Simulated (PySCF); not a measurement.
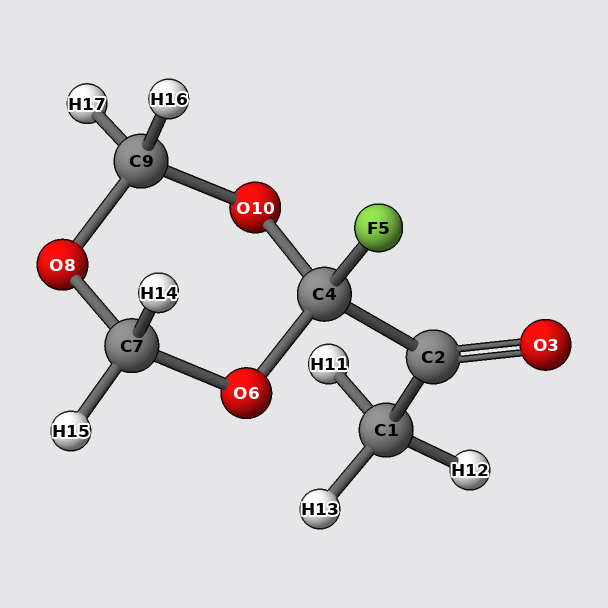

The questions are on isotropic NMR shieldings of the O atoms. The computed structure is the end point of a PBE0-D3(BJ)/def2-SVP optimisation. No frequency run is at hand to confirm it as a minimum. Properties computed with GIAO WP04/pcSseg-1 NMR shielding, non-relativistic, gas phase (PySCF 2.14.0).

Give the isotropic NMR shieldings of the O atoms atom by atom.

| atom | σ (ppm) |
| --- | --- |
| O3 | −321.0 |
| O6 | 196.7 |
| O8 | 230.3 |
| O10 | 196.7 |

Timing: the WP04/pcSseg-1 NMR shielding run behind this (17 atoms in its input) took 99 s of wall time on one thread of AMD EPYC, with a peak memory of 0.93 GiB. The host was shared, so the time is rough.
